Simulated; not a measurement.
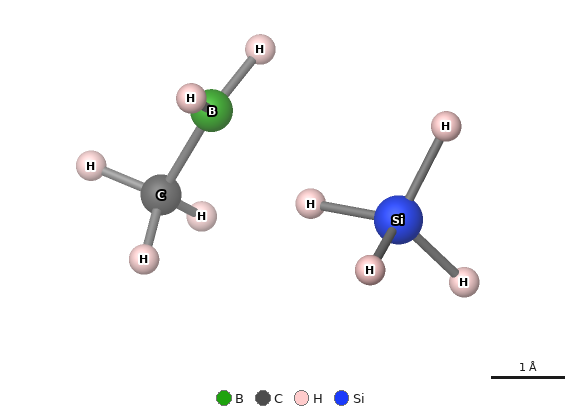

This is the input geometry for a relaxation of CH$_{9}$BSi. A ball-and-stick model, seen at a tilt.

The run was meant to prepare an end point of a later path (reaction) calculation, from a guessed geometry; whether the relaxed structure still is that end point isn't judged here.

All numbers below come from an electronic-structure code, RHF/def2-SVP.

Input file:
```yaml
crystal:
  periodic: [false, false, false]
  atoms:
    - { symbol: B, position_ang: [0.016413, 0.191137, 0.406397] }
    - { symbol: C, position_ang: [0.095117, 0.667232, 1.920968] }
    - { symbol: H, position_ang: [-0.842137, 0.552477, 2.467901] }
    - { symbol: H, position_ang: [0.900536, 0.196087, 2.486792] }
    - { symbol: H, position_ang: [0.316758, 1.743861, 1.900431] }
    - { symbol: H, position_ang: [1.018922, -0.098873, -0.199912] }
    - { symbol: H, position_ang: [-1.011528, 0.283164, -0.219008] }
    - { symbol: Si, position_ang: [-0.397906, -2.912754, 0.797414] }
    - { symbol: H, position_ang: [-0.882334, -3.048831, -0.591182] }
    - { symbol: H, position_ang: [0.94896, -3.506594, 0.930631] }
    - { symbol: H, position_ang: [-1.338532, -3.565626, 1.734351] }
    - { symbol: H, position_ang: [-0.321769, -1.496081, 1.176716] }
basis:
  gaussian: { orbitals: def2-SVP }
hamiltonian:
  xc: hf
relax:
  f_tol: 0.03
  max_steps: 50
```

Command:
```bash
dft run input.yaml --threads 1 --pin off --max-ram 2048MiB --backend cpu --events-out ev --progress --plain --runs-dir out
```

### Where does the relaxation end?

The energy falls by 5.74 kcal/mol in 10 geometry steps. The largest force component goes from 0.41 to 0.0099 eV/Å. The atom that moves furthest after the best rigid fit is H11 (1.06 Å). By element the largest moves are H 1.06 Å, Si 0.91 Å, C 0.67 Å, B 0.67 Å. Some distances before and after: B1–C2 1.590 → 1.572 Å, Si8–H12 1.469 → 1.482 Å, B1–H6 1.207 → 1.203 Å. Among the angles between lasting bonds that change: H11–Si8–H12 107.2° → 109.3°. Cost: 18 s on 1 thread of Arm Neoverse V1 (shared host), peak memory 0.17 GiB.

Step by step:

| step | E − E(0), kcal/mol | largest force component, eV/Å |
| --- | --- | --- |
| 0 | 0.00 | 0.4061 |
| 1 | -2.93 | 0.5440 |
| 2 | -4.35 | 0.2437 |
| 3 | -5.30 | 0.1281 |
| 4 | -5.59 | 0.0651 |
| 5 | -5.66 | 0.1245 |
| 6 | -5.71 | 0.0600 |
| 7 | -5.73 | 0.0455 |
| 8 | -5.74 | 0.0414 |
| 9 | -5.74 | 0.0171 |
| 10 | -5.74 | 0.0099 |

Final geometry:

```xyz
12

B     0.1275    0.8427    0.4968
C     0.2032    1.3243    1.9915
H    -0.7311    1.2034    2.5428
H     1.0262    0.8882    2.5601
H     0.3961    2.4069    1.9369
H     1.1127    0.4791   -0.0895
H    -0.9076    0.8873   -0.1140
Si   -0.5449   -3.8070    0.6960
H    -0.9977   -3.8772   -0.7119
H     0.8306   -4.3449    0.8035
H    -1.4562   -4.6014    1.5512
H    -0.5563   -2.3961    1.1483
```

The end point in the same view:

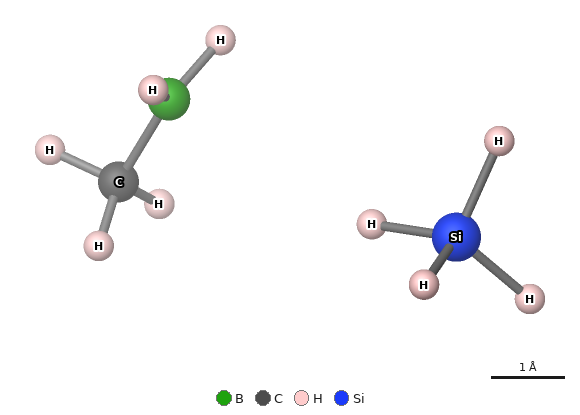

Limits of the set-up: Hartree-Fock leaves out electron correlation.
